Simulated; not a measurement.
# CH7FNSi: the cost of one run

The runs use an electronic-structure code, Gaussian basis; PBE0-D4, def2-SVP first, then def2-TZVP.

152 further runs of the same task are left out: 152 set aside as unsound or not needed. Runs told in other sessions of the task aren't counted.

### 1 Where the work starts

The guess: 11 atoms, charge 0, spin multiplicity 2.

Atoms are counted from 1 here; the program's logs count them from 0.

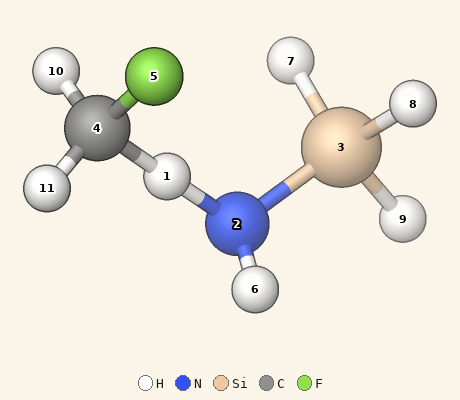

The starting geometry (hydrogen white, nitrogen blue, silicon light orange, carbon grey, fluorine green); atoms are numbered from 1 in the order of the file.

As a file:

```xyz
11
charge 0, multiplicity 2
H    -0.6630   -0.1032   -0.4333
N    -0.2482   -0.8435    0.4774
Si    1.3373   -0.5307    1.0423
C    -1.1267    0.7276   -1.3239
F    -0.9050    1.9660   -0.8293
H    -0.9917   -0.8685    1.1613
H     2.1687   -0.5668   -0.1583
H     1.5389    0.7345    1.7587
H     1.6273   -1.6432    1.9562
H    -0.5434    0.5751   -2.2268
H    -2.1942    0.5528   -1.4243
```

Distances that are to change: H1–C4 1.30 Å, H1–N2 1.24 Å.

### 2 Relaxing the guess with the reacting distances held

hold/in.yaml reads:

```yaml
crystal:
  periodic: [false, false, false]
  atoms:
    - {symbol: H, position_ang: [-0.663000, -0.103200, -0.433300]}
    - {symbol: N, position_ang: [-0.248200, -0.843500, 0.477400]}
    - {symbol: Si, position_ang: [1.337300, -0.530700, 1.042300]}
    - {symbol: C, position_ang: [-1.126700, 0.727600, -1.323900]}
    - {symbol: F, position_ang: [-0.905000, 1.966000, -0.829300]}
    - {symbol: H, position_ang: [-0.991700, -0.868500, 1.161300]}
    - {symbol: H, position_ang: [2.168700, -0.566800, -0.158300]}
    - {symbol: H, position_ang: [1.538900, 0.734500, 1.758700]}
    - {symbol: H, position_ang: [1.627300, -1.643200, 1.956200]}
    - {symbol: H, position_ang: [-0.543400, 0.575100, -2.226800]}
    - {symbol: H, position_ang: [-2.194200, 0.552800, -1.424300]}
basis:
  gaussian: {orbitals: def2-SVP}
magnetization: {spin_polarized: true, initial_magnetization: 1}
hamiltonian: {xc: pbe0, dispersion: d4}
relax: {f_tol: 0.04, max_steps: 150, escape_saddle: false, constraints: [{distance: [0, 3]}, {distance: [0, 1]}]}
```

On the command line:

```bash
> dft run in.yaml --threads 8 --pin off --events-out ev --progress --plain --max-ram 19148MiB
```

**Question.** How long does this run take on 8 threads of Arm Neoverse V2, shared host?

About 13 s.
